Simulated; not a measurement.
# SiC2N4: the cell at several levels of theory

Cell and atoms of SiC2N4 in the beta-nitride host structure are relaxed in turn with PBE and r2SCAN. This is a trial cell built on a prototype, not taken from a measured structure, and it needn't be the compound's ground state.

Code: an electronic-structure code. PAW datasets, plane waves, zero pressure. No spin polarisation. The prototype was imposed, so other structures may be more stable.

## (1) The structure to begin with

This is the cell as the run starts from it, not yet at rest; its lengths are not the crystal's.

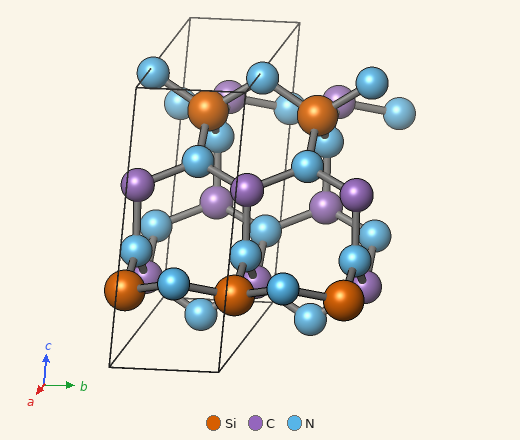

The cell seen slightly off an axis (silicon orange, carbon purple, nitrogen blue). 1×2×1 cells are drawn.

The structure in full:

```cif
data_structure
_symmetry_space_group_name_H-M 'Pm'
_symmetry_Int_Tables_number 6
_cell_length_a 7.1206
_cell_length_b 2.7203
_cell_length_c 7.1206
_cell_angle_alpha 90.000
_cell_angle_beta 120.000
_cell_angle_gamma 90.000
_cell_volume 119.45
loop_
_atom_site_label
_atom_site_type_symbol
_atom_site_symmetry_multiplicity
_atom_site_Wyckoff_symbol
_atom_site_fract_x
_atom_site_fract_y
_atom_site_fract_z
_atom_site_occupancy
Si1 Si 1 b 0.76892 0.50000 0.59386 1
Si2 Si 1 a 0.59386 0.00000 0.82495 1
C1 C 1 a 0.17505 0.00000 0.76892 1
C2 C 1 b 0.82495 0.50000 0.23108 1
C3 C 1 b 0.40614 0.50000 0.17505 1
C4 C 1 a 0.23108 0.00000 0.40614 1
N1 N 1 b 0.66667 0.50000 0.33333 1
N2 N 1 a 0.33333 0.00000 0.66667 1
N3 N 1 b 0.03081 0.50000 0.70066 1
N4 N 1 a 0.70066 0.00000 0.66985 1
N5 N 1 a 0.33015 0.00000 0.03081 1
N6 N 1 b 0.66985 0.50000 0.96919 1
N7 N 1 a 0.96919 0.00000 0.29934 1
N8 N 1 b 0.29934 0.50000 0.33015 1
```

## (2) PBE: cell and atoms

input.yaml reads:

```yaml
crystal:
  lattice:
    - [7.12061888, 0.0, 0.0]
    - [0.0, 2.72032277, 0.0]
    - [-3.56030944, 0.0, 6.16663684]
  atoms:
    - { symbol: Si, position: [0.59386372, 0.5, 0.82494615] }
    - { symbol: Si, position: [0.82494615, 0.0, 0.23108243] }
    - { symbol: C, position: [0.76891757, 0.0, 0.59386372] }
    - { symbol: C, position: [0.23108243, 0.5, 0.40613628] }
    - { symbol: C, position: [0.17505385, 0.5, 0.76891757] }
    - { symbol: C, position: [0.40613628, 0.0, 0.17505385] }
    - { symbol: "N", position: [0.33333334, 0.5, 0.66666667] }
    - { symbol: "N", position: [0.66666666, 0.0, 0.33333333] }
    - { symbol: "N", position: [0.70065891, 0.5, 0.6698534] }
    - { symbol: "N", position: [0.6698534, 0.0, 0.96919449] }
    - { symbol: "N", position: [0.03080551, 0.0, 0.70065891] }
    - { symbol: "N", position: [0.96919449, 0.5, 0.29934109] }
    - { symbol: "N", position: [0.29934109, 0.0, 0.3301466] }
    - { symbol: "N", position: [0.3301466, 0.5, 0.03080551] }
kpoints:
  mp_grid: { grid: [4, 8, 4] }
hamiltonian:
  xc: pbe
scf:
  occupations: { method: fermi_dirac, width: 0.02 }
relax:
  f_tol: 0.005
  cell: {}
output:
  write_density: true
  write_potential: true
  elf: true
  volumetric_format: npy
```

Log:

```text
Engine: dft, x86_64-unknown-linux-gnu
Pseudopotentials: kind: paw
Pseudopotential: Si, paw, valence charge 4, recommended cutoff 420 eV (normal), Si.paw
Pseudopotential: C, paw, valence charge 4, recommended cutoff 420 eV (normal), C.paw
Pseudopotential: N, paw, valence charge 5, recommended cutoff 420 eV (normal), N.paw
Functional definition: PBE
  parameter kappa = 0.804
  parameter beta = 0.06672455060314922
  exchange = pbe_x(kappa = kappa, mu = beta*pi^2/3)
  correlation = pbe_c(beta = beta)
Crystal: 14 atoms, lattice volume = 119.450 Å³
Basis set: ecut = 420 eV, 2331 PW (Γ), exchange–correlation on 96×40×96 points (8 copies of the dense FFT grid, shifted against one another)
Bands: 46, of which v1, the nominal top of the filled ones, is band 32 counted from 1 (31 counted from 0)
Symmetry: 2 space group operations
Space group: Pm (ITA 6), of the structure as read, at distance tolerance 4.9e-5 Å
k-points: 50 of 128 (time reversal used)
Non-local potential: Si, projectors of the file, l = 0: 2, l = 1: 2, l = 2: 2
Non-local potential: C, projectors of the file, l = 0: 2, l = 1: 2, l = 2: 1
Non-local potential: N, projectors of the file, l = 0: 2, l = 1: 2, l = 2: 1
PAW form: soft (Blöchl's): semilocal exchange-correlation on the pseudo side does not see the compensation charge
PAW one-centre angular grid: Si, 110 points (default); XC on 64 Gauss nodes
PAW one-centre angular grid: C, 110 points (default); XC on 64 Gauss nodes
PAW one-centre angular grid: N, 110 points (default); XC on 64 Gauss nodes
Initial density: superposition of atomic densities (neutral atoms: chi_scale 0, normalization atom), corrected by the library's trained network
Initial wavefunctions: pseudopotential atomic-orbital guess
Functional: x = pbe(κ = 0.804, μ = 0.2195149727645171), c = pbe(β = 0.06672455060314922)
SCF iter   1: F=—  HF=-5339.272961 eV  |F-HF|=—  |Δ(HF+E_count)|=         —  Δρ=1.19e-2  dr2=1.44e-1  ethr=1.77e-3  ⟨swp⟩=6.6  Hψ=10528  notcnv=0  defer=54
preconditioner: auto → Resta (q_TF=auto, 2.459 Å⁻¹)  ε∞=4.7  [insulator: Δε(μ)=2.185 eV  Ē_g=14.157 eV  σ=0.020 eV  W_gap=1.00  n_scr=20 (ndim 8)  ℏωp=27.2 eV  f_vac=0.037  D(μ)=0.00/eV (n_scr^D=0)  ε∞_Penn≈4.7]
SCF iter   2: F=—  HF=-5339.241054 eV  |F-HF|=—  |Δ(HF+E_count)|=   3.19e-2  Δρ=5.37e-3  dr2=1.90e-2  ethr=2.25e-4  ⟨swp⟩=2.5  Hψ=4015  notcnv=0  defer=400
SCF iter   3: F=—  HF=-5339.237403 eV  |F-HF|=—  |Δ(HF+E_count)|=   3.65e-3  Δρ=2.12e-3  dr2=4.13e-3  ethr=2.97e-5  ⟨swp⟩=2.6  Hψ=3440  notcnv=0  defer=400
SCF iter   4: F=—  HF=-5339.236481 eV  |F-HF|=—  |Δ(HF+E_count)|=   9.22e-4  Δρ=3.53e-4  dr2=1.65e-4  ethr=6.45e-6  ⟨swp⟩=2.3  Hψ=3428  notcnv=0  defer=400
SCF iter   5: F=—  HF=-5339.236604 eV  |F-HF|=—  |Δ(HF+E_count)|=   1.23e-4  Δρ=1.81e-4  dr2=3.19e-5  ethr=2.59e-7  ⟨swp⟩=2.1  Hψ=3226  notcnv=0  defer=400
SCF iter   6: F=—  HF=-5339.236657 eV  |F-HF|=—  |Δ(HF+E_count)|=   5.40e-5  Δρ=4.90e-5  dr2=2.53e-6  ethr=4.99e-8  ⟨swp⟩=2.3  Hψ=3591  notcnv=0  defer=400
SCF iter   7: F=—  HF=-5339.236658 eV  |F-HF|=—  |Δ(HF+E_count)|=   4.27e-7  Δρ=1.82e-5  dr2=3.64e-7  ethr=3.96e-9  ⟨swp⟩=2.0  Hψ=3147  notcnv=0  defer=400
SCF iter   8: F=-5339.236658 eV  HF=-5339.236658 eV  |F-HF|=1.23e-8  |Δ(HF+E_count)|=   1.66e-7  Δρ=5.91e-6  dr2=4.53e-8  ethr=1.56e-10  ⟨swp⟩=10.0  Hψ=15520  notcnv=0
SCF 1 converged in 8 iterations: F = -5339.236658 eV  dr2 = 4.53e-8
relax step   1: F+E_penalty+E_count = -5339.23665810 eV  Δ(F+E_penalty+E_count) = +0.000e0 eV  max|allowed force component| = 6.412e0 eV/Å  Δτ_max = 0.0000 Å  P = -17.084 GPa  Ω = 119.450 Å³  (8 SCF iters, dr2 threshold 1.00e-7 eV, accepted)
[... from here on, the SCF cycles and remarks between the steps are left out ...]
relax step   2: F+E_penalty+E_count = -5341.91578213 eV  Δ(F+E_penalty+E_count) = -2.679e0 eV  max|allowed force component| = 3.751e0 eV/Å  Δτ_max = 0.1391 Å  P = -6.914 GPa  Ω = 111.499 Å³  energy of the carried Pulay correction = +4.347e-2 eV  (8 SCF iters, dr2 threshold 1.40e-6 eV, accepted)
relax step   3: F+E_penalty+E_count = -5342.51817868 eV  Δ(F+E_penalty+E_count) = -6.024e-1 eV  max|allowed force component| = 1.076e0 eV/Å  Δτ_max = 0.0900 Å  P = +5.168 GPa  Ω = 106.879 Å³  energy of the carried Pulay correction = +7.013e-2 eV  (8 SCF iters, dr2 threshold 1.40e-6 eV, accepted)
relax step   4: F+E_penalty+E_count = -5342.63226309 eV  Δ(F+E_penalty+E_count) = -1.141e-1 eV  max|allowed force component| = 1.347e0 eV/Å  Δτ_max = 0.1612 Å  P = -0.519 GPa  Ω = 108.116 Å³  energy of the carried Pulay correction = +6.289e-2 eV  (7 SCF iters, dr2 threshold 1.40e-6 eV, accepted)
relax step   5: F+E_penalty+E_count = -5342.79759691 eV  Δ(F+E_penalty+E_count) = -1.653e-1 eV  max|allowed force component| = 4.590e-1 eV/Å  Δτ_max = 0.2000 Å  P = +0.588 GPa  Ω = 107.254 Å³  energy of the carried Pulay correction = +6.793e-2 eV  (7 SCF iters, dr2 threshold 1.40e-6 eV, accepted)
relax step   6: F+E_penalty+E_count = -5342.83209609 eV  Δ(F+E_penalty+E_count) = -3.450e-2 eV  max|allowed force component| = 5.928e-1 eV/Å  Δτ_max = 0.0695 Å  P = +0.931 GPa  Ω = 106.758 Å³  energy of the carried Pulay correction = +7.085e-2 eV  (6 SCF iters, dr2 threshold 1.40e-6 eV, accepted)
relax step   7: F+E_penalty+E_count = -5342.85006371 eV  Δ(F+E_penalty+E_count) = -1.797e-2 eV  max|allowed force component| = 2.241e-1 eV/Å  Δτ_max = 0.0419 Å  P = -1.029 GPa  Ω = 107.326 Å³  energy of the carried Pulay correction = +6.751e-2 eV  (6 SCF iters, dr2 threshold 1.40e-6 eV, accepted)
relax step   8: F+E_penalty+E_count = -5342.86002522 eV  Δ(F+E_penalty+E_count) = -9.962e-3 eV  max|allowed force component| = 1.858e-1 eV/Å  Δτ_max = 0.0188 Å  P = +0.075 GPa  Ω = 106.870 Å³  energy of the carried Pulay correction = +7.019e-2 eV  (6 SCF iters, dr2 threshold 1.40e-6 eV, accepted)
relax step   9: F+E_penalty+E_count = -5342.86411075 eV  Δ(F+E_penalty+E_count) = -4.086e-3 eV  max|allowed force component| = 8.591e-2 eV/Å  Δτ_max = 0.0435 Å  P = +0.230 GPa  Ω = 106.562 Å³  energy of the carried Pulay correction = +7.200e-2 eV  (6 SCF iters, dr2 threshold 1.40e-6 eV, accepted)
relax step  10: F+E_penalty+E_count = -5342.86435110 eV  Δ(F+E_penalty+E_count) = -2.404e-4 eV  max|allowed force component| = 4.119e-2 eV/Å  Δτ_max = 0.0175 Å  P = -0.019 GPa  Ω = 106.720 Å³  energy of the carried Pulay correction = +7.107e-2 eV  (6 SCF iters, dr2 threshold 5.00e-7 eV, accepted)
relax step  11: F+E_penalty+E_count = -5342.86435093 eV  Δ(F+E_penalty+E_count) = +1.747e-7 eV  max|allowed force component| = 1.441e-2 eV/Å  Δτ_max = 0.0053 Å  P = +0.005 GPa  Ω = 106.748 Å³  energy of the carried Pulay correction = +7.091e-2 eV  (5 SCF iters, dr2 threshold 1.06e-7 eV, accepted)
relax step  12: F+E_penalty+E_count = -5342.86435363 eV  Δ(F+E_penalty+E_count) = -2.701e-6 eV  max|allowed force component| = 6.475e-3 eV/Å  Δτ_max = 0.0005 Å  P = -0.008 GPa  Ω = 106.749 Å³  energy of the carried Pulay correction = +7.090e-2 eV  (5 SCF iters, dr2 threshold 1.30e-8 eV, accepted)
relax step  13: F+E_penalty+E_count = -5342.86437586 eV  Δ(F+E_penalty+E_count) = -2.223e-5 eV  max|allowed force component| = 5.668e-3 eV/Å  Δτ_max = 0.0003 Å  P = +0.002 GPa  Ω = 106.745 Å³  energy of the carried Pulay correction = +7.092e-2 eV  (5 SCF iters, dr2 threshold 2.62e-9 eV, accepted)
relax step  14: F+E_penalty+E_count = -5342.86437151 eV  Δ(F+E_penalty+E_count) = +4.346e-6 eV  max|allowed force component| = 4.149e-3 eV/Å  Δτ_max = 0.0003 Å  P = -0.000 GPa  Ω = 106.746 Å³  energy of the carried Pulay correction = +7.092e-2 eV  (5 SCF iters, dr2 threshold 2.01e-9 eV, accepted)
relax step  15: F+E_penalty+E_count = -5342.82758565 eV  Δ(F+E_penalty+E_count) = +3.679e-2 eV  max|allowed force component| = 5.109e-3 eV/Å  Δτ_max = 0.0000 Å  P = -0.681 GPa  Ω = 106.746 Å³  stress off target by 8.09e-1 GPa  SCF on the basis re-selected at this cell (its energy is not comparable with the rows above)  (7 SCF iters)
relax step  16: F+E_penalty+E_count = -5342.83028615 eV  Δ(F+E_penalty+E_count) = -2.700e-3 eV  max|allowed force component| = 3.382e-2 eV/Å  Δτ_max = 0.0055 Å  P = +0.213 GPa  Ω = 106.379 Å³  energy of the carried Pulay correction = +2.038e-3 eV  (5 SCF iters, dr2 threshold 1.40e-6 eV, accepted)
relax step  17: F+E_penalty+E_count = -5342.83004301 eV  Δ(F+E_penalty+E_count) = +2.431e-4 eV  max|allowed force component| = 1.041e-2 eV/Å  Δτ_max = 0.0008 Å  P = +0.027 GPa  Ω = 106.437 Å³  energy of the carried Pulay correction = +1.723e-3 eV  (4 SCF iters, dr2 threshold 2.31e-7 eV, accepted)
relax step  18: F+E_penalty+E_count = -5342.83006225 eV  Δ(F+E_penalty+E_count) = -1.924e-5 eV  max|allowed force component| = 8.253e-3 eV/Å  Δτ_max = 0.0019 Å  P = -0.012 GPa  Ω = 106.434 Å³  energy of the carried Pulay correction = +1.738e-3 eV  (5 SCF iters, dr2 threshold 9.39e-9 eV, accepted)
relax step  19: F+E_penalty+E_count = -5342.83004636 eV  Δ(F+E_penalty+E_count) = +1.589e-5 eV  max|allowed force component| = 2.464e-3 eV/Å  Δτ_max = 0.0009 Å  P = -0.002 GPa  Ω = 106.438 Å³  energy of the carried Pulay correction = +1.713e-3 eV  (5 SCF iters, dr2 threshold 4.26e-9 eV, accepted)
relax step  20: F+E_penalty+E_count = -5342.82824757 eV  Δ(F+E_penalty+E_count) = +1.799e-3 eV  max|allowed force component| = 2.360e-3 eV/Å  Δτ_max = 0.0000 Å  P = -0.020 GPa  Ω = 106.438 Å³  stress off target by 3.30e-2 GPa  SCF on the basis re-selected at this cell (its energy is not comparable with the rows above)  (5 SCF iters)
basis re-selected at this cell: Δ(F+E_penalty+E_count) = +1.799e-3 eV, ΔP = -0.018 GPa vs the last step (what re-selecting the basis moved, of the pressure what is left beyond the Pulay correction that the steps carried, after the strain that the cell walked since its last selection, with what the two solves' SCF thresholds leave and, on support functions, any second-order correction that the steps lacked; it is no measure of the basis error at this ecutwfc). This SCF's stress stands 3.30e-2 GPa from its target on what of the cell is left free (relax.cell.stress_tol is 5.00e-2 GPa) and its largest allowed force component is 2.36e-3 eV/Å (relax.f_tol is 5.00e-3 eV/Å): within both
SCF converged after 5 iterations
Free energy (F): -5342.828248 eV
Harris-Foulkes:  -5342.828248 eV  (|F-HF|=1.82e-12)
Internal energy: -5342.828248 eV  (E = F + TS)
E sigma→0 (E₀):  -5342.828248 eV
Fermi energy:    11.601538 eV
--- Per-component energies (eV) ---
  E_band       = 75.390661
  E_kinetic    = 1513.016843
  E_local      = -2128.160683  (includes V_loc(G=0)·N_el)
  E_nonlocal   = 518.108973
  E_hartree    = 651.944882
  E_xc         = -784.738370
  E_vxc        = -945.354625  (∫ρ·V_xc dr)
  E_paw        = -2442.592269  (= ΣΔE_a)
  E_vpaw       = -186.110261  (= ΣTr[D̂ρ^β])
  E_aug_tail   = 0.000841  (compensation charges beyond the density's cutoff)
  E_ewald      = -2670.408464
  E_smearing   = -0.000000  (= −TS)
  E_closure    = 0.000000  (closes the sum)
  Σ components = -5342.828248   (vs F -5342.828248, Δ=0.00e0)
--- Forces (eV/Å), atoms counted from 1 ---
  atom   1  Si     0.00119462     0.00000000     0.00125359
  atom   2  Si    -0.00161891     0.00000000     0.00182179
  atom   3  C      0.00068661     0.00000000    -0.00132232
  atom   4  C      0.00020268    -0.00000000    -0.00028406
  atom   5  C      0.00006434    -0.00000000     0.00172916
  atom   6  C      0.00107984     0.00000000     0.00021669
  atom   7  N     -0.00158035    -0.00000000     0.00100519
  atom   8  N     -0.00087353     0.00000000     0.00013381
  atom   9  N     -0.00089097    -0.00000000     0.00040805
  atom  10  N     -0.00014567    -0.00000000    -0.00235929
  atom  11  N      0.00073285     0.00000000    -0.00095267
  atom  12  N     -0.00037694    -0.00000000     0.00050946
  atom  13  N      0.00152047    -0.00000000    -0.00080123
  atom  14  N     -0.00000057     0.00000000    -0.00135512
  max |Σ_I F_I| component: 5.53e-6 eV/Å
--- Stress (GPa, compression-positive) ---
       -0.017591       0.000000       0.001238
        0.000000      -0.010340       0.000000
        0.001246       0.000000      -0.032874
  P = ⅓ Tr σ = -0.0203 GPa (-0.203 kbar)
--- Band table (eV; the first three rows and the last of 50) ---
  k-point 0: bands = ["-11.8884", "-10.3649", "-9.4080", "-9.1148", "-7.6985", "-7.5216", "-6.3321", "-5.4385", "-1.9241", "-1.1026", "-0.2856", "0.2447", "1.2514", "1.9580", "2.3237", "2.8799", "3.7277", "3.8136", "4.5746", "4.6071", "4.8598", "5.1754", "6.1177", "7.1005", "7.9972", "8.4428", "8.8375", "8.8708", "9.0882", "9.6568", "10.0574", "10.4004", "12.7778", "13.4325", "13.6397", "14.2438", "15.4317", "15.6890", "16.1487", "16.2957", "16.4230", "16.6349", "17.5955", "18.3798", "18.7035", "19.1282"]
[... 3 lines left out ...]
--- Relaxed structure (18 steps of the walk, 18 accepted, 2 SCFs on fresh bases) ---
  F+E_penalty+E_count = -5342.82824757 eV   max|allowed force component| = 2.360e-3 eV/Å   (the final SCF, on the basis selected at the relaxed cell)
  cell:  # Å, volume = 106.4383 Å³
    - [7.073817121945904, 0.0, 0.04727115121355126]
    - [0.0, 2.6106726498268467, 0.0]
    - [-3.4959705431608405, 0.0, 5.7402113914656345]
  atoms:
    - { symbol: Si, position: [0.5832575177142365, 0.5, 0.8104069169035752] }
    - { symbol: Si, position: [0.8413078917765433, 0.0, 0.2534296638071227] }
    - { symbol: C, position: [0.7806592185329021, 0.0, 0.5980555829066445] }
    - { symbol: C, position: [0.2271154114889927, 0.5, 0.40489394272357865] }
    - { symbol: C, position: [0.17027141618638647, 0.5, 0.7594954555090957] }
    - { symbol: C, position: [0.39761102647512353, 0.0, 0.18645578163665333] }
    - { symbol: N, position: [0.3019967730544665, 0.5, 0.6496584315761157] }
    - { symbol: N, position: [0.6535377296859328, 0.0, 0.34366514706285517] }
    - { symbol: N, position: [0.7449456341623858, 0.5, 0.6906264403346234] }
    - { symbol: N, position: [0.6434415834179286, 0.0, 0.9750972093630276] }
    - { symbol: N, position: [0.023287328571176824, 0.0, 0.6666554666404163] }
    - { symbol: N, position: [0.9989096046187532, 0.5, 0.27178611996972457] }
    - { symbol: N, position: [0.32346490835502184, 0.0, 0.35767060620581576] }
    - { symbol: N, position: [0.3101939559601488, 0.5, 0.03210323536075109] }
```

It took 52 s on 1 × NVIDIA H100 80GB HBM3 with 2 threads of AMD EPYC 7R13 (Zen 3), shared host; peak host memory 1.2 GiB.

Ionic steps:

| step | energy change (meV/atom) | largest force (eV/Å) | pressure (GPa) | volume (Å³/atom) |
| --- | --- | --- | --- | --- |
| 1 | 0.0 | 6.4124 | -17.08 | 8.532 |
| 2 | -191.4 | 3.7513 | -6.91 | 7.964 |
| 3 | -234.4 | 1.0762 | 5.17 | 7.634 |
| 4 | -242.5 | 1.3470 | -0.52 | 7.723 |
| 5 | -254.4 | 0.4590 | 0.59 | 7.661 |
| 6 | -256.8 | 0.5928 | 0.93 | 7.626 |
| 7 | -258.1 | 0.2241 | -1.03 | 7.666 |
| 8 | -258.8 | 0.1858 | 0.08 | 7.634 |
| 9 | -259.1 | 0.0859 | 0.23 | 7.612 |
| 10 | -259.1 | 0.0412 | -0.02 | 7.623 |
| 11 | -259.1 | 0.0144 | 0.00 | 7.625 |
| 12 | -259.1 | 0.0065 | -0.01 | 7.625 |
| 13 | -259.1 | 0.0057 | 0.00 | 7.625 |
| 14 | -259.1 | 0.0041 | 0.00 | 7.625 |
| 15 | -256.5 | 0.0051 | -0.68 | 7.625 |
| 16 | -256.7 | 0.0338 | 0.21 | 7.599 |
| 17 | -256.7 | 0.0104 | 0.03 | 7.603 |
| 18 | -256.7 | 0.0083 | -0.01 | 7.602 |
| 19 | -256.7 | 0.0025 | 0.00 | 7.603 |
| 20 | -256.5 | 0.0024 | -0.02 | 7.603 |

Steps 15, 20 solve the same cell on a plane-wave basis chosen anew, so the energy can jump there without a move.

The table lists every geometry solved, with passes on a fresh basis, whose energies don't compare exactly with the rows above.

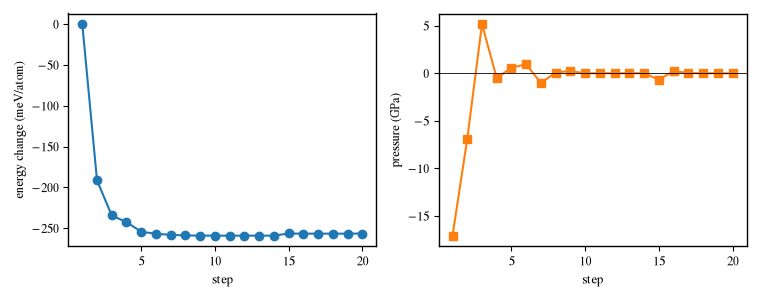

Energy (left) and pressure (right) by step.

Edges and angles are those of the input's own cell, so that the axes keep their names.

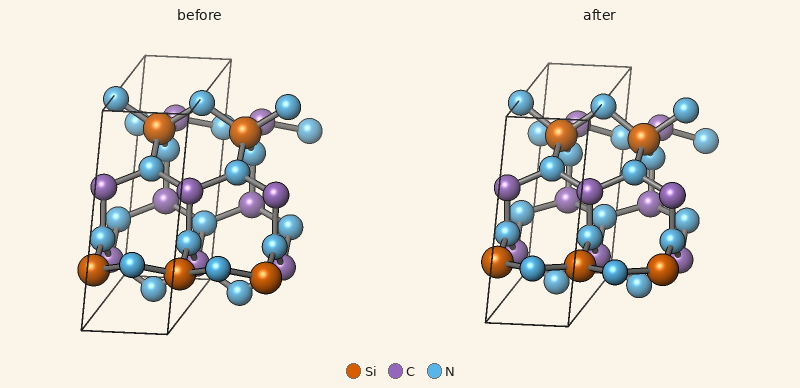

Before and after, at one scale.

```
                        before    after    change
                a (Å)    7.121    7.074   -0.66 %
                b (Å)    2.720    2.611   -4.03 %
                c (Å)    7.121    6.721   -5.61 %
                α (°)   90.000   90.000   +0.00 %
                β (°)  120.000  120.960   +0.80 %
                γ (°)   90.000   90.000   +0.00 %
     volume (Å³/atom)    8.532    7.603  -10.89 %
shortest distance (Å)    1.619    1.386  -14.40 %
          space group       Pm       Pm      same
```

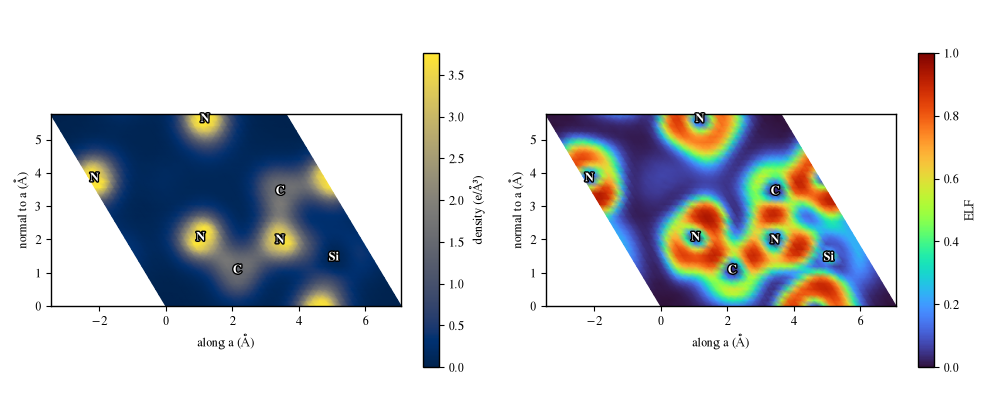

Density (left) and ELF (right) in a lattice plane of the grid's cell (edges 7.07 and 6.72 Å, at 0.000 of the third edge), which holds Si and C and N. Only atoms in the plane are labelled; the density scale stops at 3.77 e/Å³. Both are smooth fields of the valence electrons: close to the nuclei they are not physical.

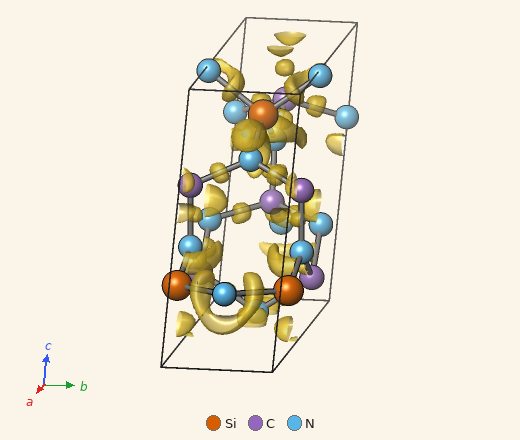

Surface of ELF = 0.85, drawn in one cell.

Maxima of ELF outside the ion cores: 0.94 beside N, off the lines to its neighbours, 0.7 Å from N; 0.92 on the N–Si line, 0.7 Å from N; 0.91 on the C–N line, 0.6 Å from C.

(Continued in part 2 of 2.)
